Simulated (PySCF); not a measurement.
The calculation's input:

```
{"job": {"kind": "nmr", "xc": "PBE0", "basis": "pcSseg-1"}, "charge": 0, "multiplicity": 1}
B      3.427649    -0.644176     0.920363
C      2.095036     0.078503     1.296078
C      1.349424     0.370336     0.214495
C      0.029027     1.068752     0.241492
C     -1.025711     0.312117    -0.558448
C     -1.462314    -1.022024     0.074625
C     -2.839252    -0.417927     0.392210
C     -2.461009     0.847598    -0.392422
Si     2.277700    -0.263626    -1.314822
O      3.543203    -0.826536    -0.417150
H      4.278116    -1.018122     1.633014
H      1.764820     0.343623     2.294028
H     -0.310745     1.191990     1.273666
H      0.148554     2.065619    -0.196231
H     -0.691444     0.228765    -1.595057
H     -0.876012    -1.328702     0.938621
H     -1.499848    -1.847905    -0.632379
H     -2.999050    -0.238350     1.453183
H     -3.691561    -0.969054     0.000562
H     -2.996918     0.952820    -1.333394
H     -2.541602     1.781518     0.161083
H      1.683009    -1.418866    -1.977283
H      2.794174     0.780631    -2.193218
```

Launched as:

```sh
OMP_NUM_THREADS=1 python probes_run.py task.json out
```

Geometry: GFN2-xTB.

These are results of PBE0/pcSseg-1, SCF density, gas phase, non-relativistic (PySCF), not measurements.

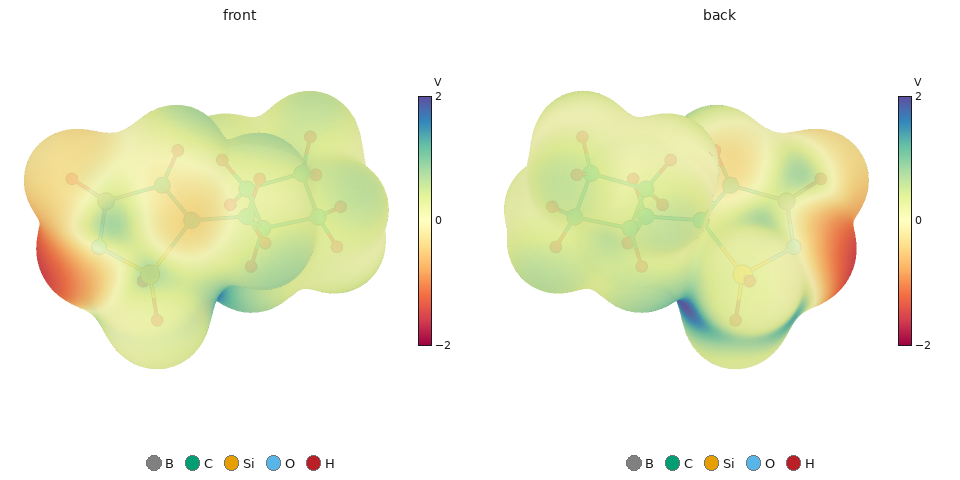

C7H13BOSi (SMILES B1C=C(CC2CCC2)[SiH2]O1). The molecular electrostatic potential painted on the density surface at 0.002 e/bohr³, seen from the front and from behind; the colour scale runs from red (negative) to blue (positive).

**Describe the electrostatic potential map.**

The most negative region (about −1.5 V) lies over O10, the most positive (about +1.7 V) over Si9. O10 is a likely acceptor of a hydrogen bond.

**What dipole moment does the calculation give?**

Its dipole moment is 2.58 D.

The PBE0/pcSseg-1 NMR shielding run behind this (23 atoms in its input) took 69 s (wall time) on one thread of Arm Neoverse V1, with a peak memory of 1.1 GiB. The host was shared, so the time is rough.
